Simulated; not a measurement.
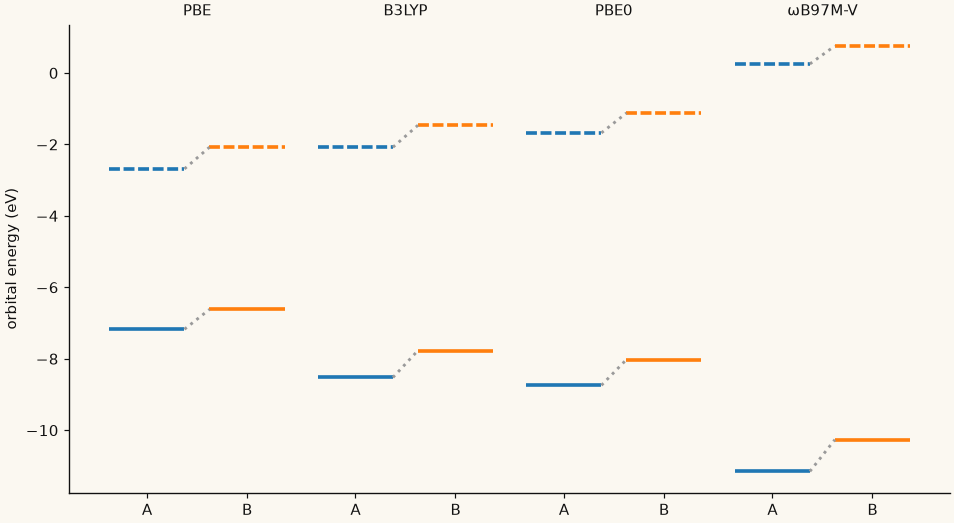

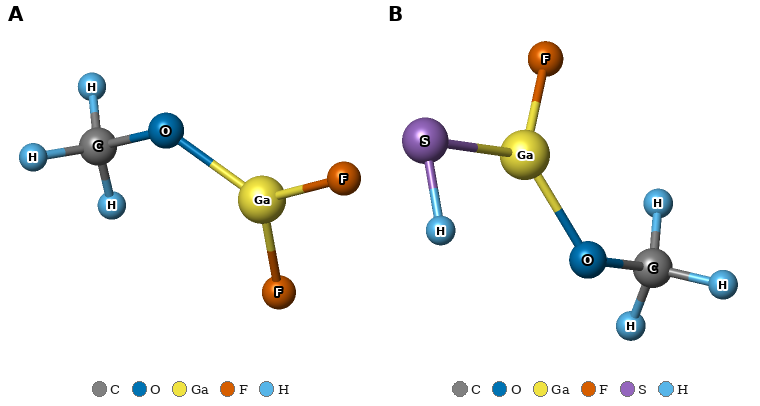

One change: A, CH₃F₂GaO (SMILES C[O][Ga]([F])[F]), becomes B, CH₄FGaOS (SMILES C[O][Ga]([F])[SH]). F on Ga is replaced by SH. HOMO (solid) and LUMO (dashed) computed in def2-TZVPP at PBE0-D4/def2-TZVP geometries, both minima by their frequencies, gas phase. Empty levels above zero depend strongly on the basis.

Question: What does the change do to HOMO and LUMO?

Answer: PBE: the HOMO rises by 0.56 eV, the LUMO rises by 0.61 eV, and the separation goes from 4.49 to 4.54 eV. B3LYP: the HOMO rises by 0.75 eV, the LUMO rises by 0.62 eV, and the separation goes from 6.44 to 6.31 eV. PBE0: the HOMO rises by 0.72 eV, the LUMO rises by 0.56 eV, and the separation goes from 7.07 to 6.90 eV. ωB97M-V: the HOMO rises by 0.89 eV, the LUMO rises by 0.50 eV, and the separation goes from 11.41 to 11.02 eV.

Question: Do the functionals agree on the effect?

Answer: They agree on the direction for both levels; the HOMO shift lies between 0.56 and 0.89 eV and the LUMO shift between 0.50 and 0.62 eV, while the separations themselves differ by up to 6.9 eV between functionals.

Known limits of this run: one conformer of each flexible molecule.
